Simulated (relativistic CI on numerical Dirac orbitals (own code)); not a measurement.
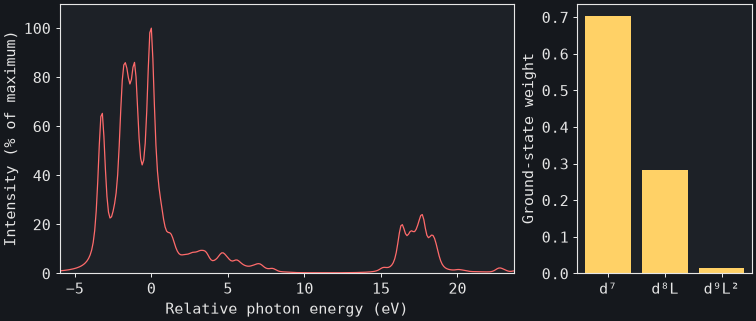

L₂,₃ X-ray absorption of nominal Ni³⁺ (d⁷) with Δ = 2.4, U_dd = 7.4, U_pd = 9.4, 10Dq = 0.8 (ligand 0.4), V(eg) = 2.5, V(t2g) = −1.33 eV, final-state hopping scaled by 1. Charge-transfer multiplet model of a cubic metal–ligand cluster, up to 2 ligand holes (L), atomic integrals computed for Dirac–Coulomb–Breit ions and scaled by 0.9, 20 K, Voigt broadening (Lorentzian 0.4 eV, Gaussian 0.3 eV). Energies are counted from the highest peak in the lower part of the range.

**What does the figure show?**

The main maxima lie at −3.2 eV (65), −1.7 eV (86), −1.1 eV (86), 0.0 eV (100), 3.3 eV (9), 4.6 eV (8), 16.4 eV (20), 17.7 eV (24) and 18.3 eV (16), heights in % of the largest. The features below about 12 eV belong to the L₃ edge, those above mostly to the L₂ edge. The ground state is 70 % d⁷, 28 % d⁸L and 2 % d⁹L², with 7.31 d electrons and S = 1.50.
